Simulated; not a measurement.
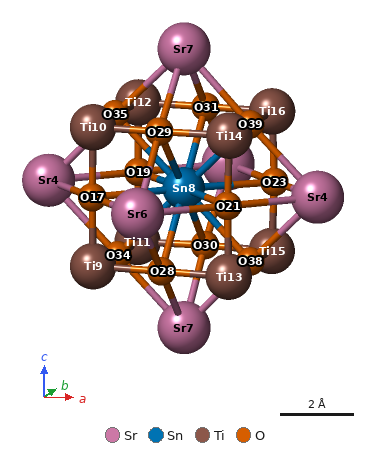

A defect cell of composition Sr$_{7}$SnTi$_{8}$O$_{23}$, before the relaxation. A ball-and-stick model of the atoms within 4.2 Å of the atom that moves most (axes of the cell of the calculation (origin shifted)), seen slightly off an axis.

Theory: DFT, PBEsol, PAW, plane waves.

Input file:
```yaml
crystal:
  lattice:
    - [7.782821, 0.000000, 0.000000]
    - [0.000000, 7.782821, 0.000000]
    - [0.000000, 0.000000, 7.782821]
  atoms:
    - { symbol: Sr, position: [0.998926, 0.997349, 0.996992] }
    - { symbol: Sr, position: [0.000295, 0.000188, 0.501896] }
    - { symbol: Sr, position: [0.002120, 0.499543, 0.002615] }
    - { symbol: Sr, position: [0.000447, 0.500785, 0.501136] }
    - { symbol: Sr, position: [0.501700, 0.000043, 0.002461] }
    - { symbol: Sr, position: [0.500167, 0.998756, 0.500773] }
    - { symbol: Sr, position: [0.502592, 0.504572, 0.002337] }
    - { symbol: Sn, position: [0.503557, 0.498012, 0.503601], spin: 0.667 }
    - { symbol: Ti, position: [0.249120, 0.253000, 0.252765], spin: 0.667 }
    - { symbol: Ti, position: [0.250203, 0.249000, 0.751875], spin: 0.667 }
    - { symbol: Ti, position: [0.248000, 0.746487, 0.250752] }
    - { symbol: Ti, position: [0.251172, 0.746521, 0.751093] }
    - { symbol: Ti, position: [0.754486, 0.248638, 0.246693] }
    - { symbol: Ti, position: [0.757410, 0.247345, 0.753059] }
    - { symbol: Ti, position: [0.745336, 0.751683, 0.247481] }
    - { symbol: Ti, position: [0.747495, 0.749330, 0.748628] }
    - { symbol: O, position: [0.246150, 0.251912, 0.500170] }
    - { symbol: O, position: [0.250697, 0.743692, 0.999599] }
    - { symbol: O, position: [0.249901, 0.749771, 0.501355] }
    - { symbol: O, position: [0.750530, 0.250496, 0.000190] }
    - { symbol: O, position: [0.749977, 0.249502, 0.500307] }
    - { symbol: O, position: [0.751206, 0.747343, 0.000042] }
    - { symbol: O, position: [0.755351, 0.751442, 0.495900] }
    - { symbol: O, position: [0.000200, 0.249985, 0.248169] }
    - { symbol: O, position: [0.000243, 0.249203, 0.753550] }
    - { symbol: O, position: [0.003914, 0.748575, 0.250786] }
    - { symbol: O, position: [0.998521, 0.752352, 0.754020] }
    - { symbol: O, position: [0.502619, 0.255307, 0.249343] }
    - { symbol: O, position: [0.495391, 0.252759, 0.750839] }
    - { symbol: O, position: [0.497068, 0.751469, 0.253592] }
    - { symbol: O, position: [0.500439, 0.748981, 0.750564] }
    - { symbol: O, position: [0.249802, 0.004442, 0.248696] }
    - { symbol: O, position: [0.248844, 0.002463, 0.749598] }
    - { symbol: O, position: [0.258011, 0.498953, 0.248190] }
    - { symbol: O, position: [0.247953, 0.500905, 0.753131] }
    - { symbol: O, position: [0.750071, 0.998795, 0.251040] }
    - { symbol: O, position: [0.749029, 0.997247, 0.749985] }
    - { symbol: O, position: [0.750773, 0.499664, 0.256027] }
    - { symbol: O, position: [0.750252, 0.498616, 0.747396] }
  symmetry: { detect: false }
kpoints:
  mp_grid: { grid: [1, 1, 1], shift: [0.25, 0.25, 0.25] }
hamiltonian:
  xc: pbesol
magnetization:
  spin_polarized: true
scf:
  occupations: { method: fermi_dirac, width: 0.01 }
relax:
  f_tol: 0.03
  max_steps: 80
  escape_saddle: false
  adjacent_minimum: "off"
output:
  forces: true
  eigenvalues: true
  populations: true
```

Launched with:
```bash
dft run in.yaml --threads 8 --pin off --max-ram 118750MiB --runs-dir r --events-out ev --progress --plain --backend cuda --devices 0, --max-vram 170GiB
```

Q: Where does the relaxation end?

A: Over 17 geometry steps the energy falls by 0.790 eV per cell of the calculation. Largest force component: 1 eV/Å at the start, 0.027 eV/Å at the end. Sn8 moves most: 0.37 Å along [2 1 0]. By element the largest moves are Sn 0.37 Å, O 0.28 Å, Ti 0.13 Å, Sr 0.07 Å. The lattice vectors keep their values. Near-neighbour distances that change, for instance: Sn8–O17 2.772 → 3.321 Å, Sn8–O23 2.781 → 2.335 Å, Sn8–O38 2.723 → 2.309 Å, Sn8–O34 2.757 → 3.153 Å. The program noted that the starting moments weren't kept.

Step by step:

```json
{"step": "0", "E − E(0), meV/atom": "0.00", "largest force component, eV/Å": "1.0415"}
{"step": "1", "E − E(0), meV/atom": "-5.22", "largest force component, eV/Å": "0.9660"}
{"step": "2", "E − E(0), meV/atom": "-9.79", "largest force component, eV/Å": "0.7980"}
{"step": "3", "E − E(0), meV/atom": "-12.02", "largest force component, eV/Å": "0.3226"}
{"step": "4", "E − E(0), meV/atom": "-13.51", "largest force component, eV/Å": "0.5497"}
{"step": "5", "E − E(0), meV/atom": "-15.03", "largest force component, eV/Å": "0.5791"}
{"step": "6", "E − E(0), meV/atom": "-16.25", "largest force component, eV/Å": "0.3267"}
{"step": "7", "E − E(0), meV/atom": "-17.36", "largest force component, eV/Å": "0.6333"}
{"step": "8", "E − E(0), meV/atom": "-18.42", "largest force component, eV/Å": "0.1450"}
{"step": "9", "E − E(0), meV/atom": "-19.13", "largest force component, eV/Å": "0.1763"}
{"step": "10", "E − E(0), meV/atom": "-19.97", "largest force component, eV/Å": "0.0524"}
{"step": "11", "E − E(0), meV/atom": "-20.04", "largest force component, eV/Å": "0.1910"}
{"step": "12", "E − E(0), meV/atom": "-20.11", "largest force component, eV/Å": "0.0858"}
{"step": "13", "E − E(0), meV/atom": "-20.12", "largest force component, eV/Å": "0.1056"}
{"step": "14", "E − E(0), meV/atom": "-20.18", "largest force component, eV/Å": "0.0851"}
{"step": "15", "E − E(0), meV/atom": "-20.21", "largest force component, eV/Å": "0.0574"}
{"step": "16", "E − E(0), meV/atom": "-20.24", "largest force component, eV/Å": "0.0270"}
{"step": "17", "E − E(0), meV/atom": "-20.24", "largest force component, eV/Å": "0.0269"}
```

The structure at the end:

```
CELL_PARAMETERS angstrom
7.78282 0.00000 0.00000
0.00000 7.78282 0.00000
0.00000 0.00000 7.78282
ATOMIC_POSITIONS crystal
Sr 0.00378 0.99899 0.99983
Sr 0.00527 0.99704 0.50199
Sr 0.00379 0.50199 0.00279
Sr 0.00945 0.50366 0.50223
Sr 0.50341 0.99918 0.00002
Sr 0.50447 0.00287 0.50216
Sr 0.50738 0.50523 0.00245
Sn 0.54501 0.52054 0.50120
Ti 0.26086 0.25935 0.26193
Ti 0.25547 0.25265 0.73796
Ti 0.25638 0.75843 0.25037
Ti 0.25488 0.74992 0.75486
Ti 0.76108 0.24917 0.24883
Ti 0.75614 0.24946 0.75475
Ti 0.75715 0.75450 0.24876
Ti 0.75511 0.75429 0.75449
O 0.22167 0.24217 0.50038
O 0.22566 0.75483 0.00043
O 0.25992 0.75241 0.49957
O 0.74109 0.27167 0.00167
O 0.75762 0.22772 0.49953
O 0.76642 0.72723 0.99995
O 0.72129 0.76331 0.49979
O 0.99967 0.25492 0.23248
O 0.99900 0.24666 0.77093
O 0.99626 0.73998 0.26985
O 0.99541 0.74758 0.72982
O 0.49386 0.23367 0.24022
O 0.49360 0.23998 0.76182
O 0.49806 0.75607 0.22913
O 0.49811 0.74898 0.77067
O 0.23928 0.00023 0.24380
O 0.24597 0.00127 0.75758
O 0.24968 0.49323 0.22525
O 0.24137 0.49453 0.77061
O 0.75685 0.99733 0.23140
O 0.74838 0.99757 0.76806
O 0.73743 0.49854 0.27640
O 0.74374 0.49795 0.72266
```

The end point in the same view:

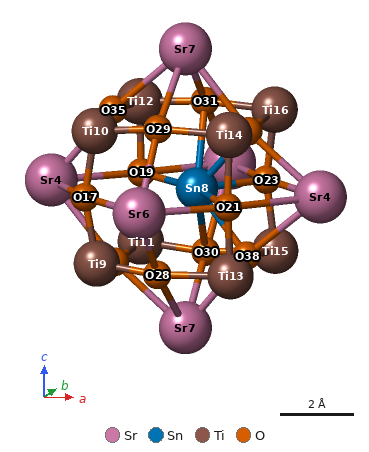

Limits of the set-up: the periodic images lie only 7.8 Å apart, so the values are limited by the cell's size.

The run behind this (39 atoms in its input, 3 SCF iterations) needed 19 s (wall time) on one NVIDIA GB200 GPU, with 8 threads of Arm Neoverse V2. The host was shared with other jobs. The program was a development build.
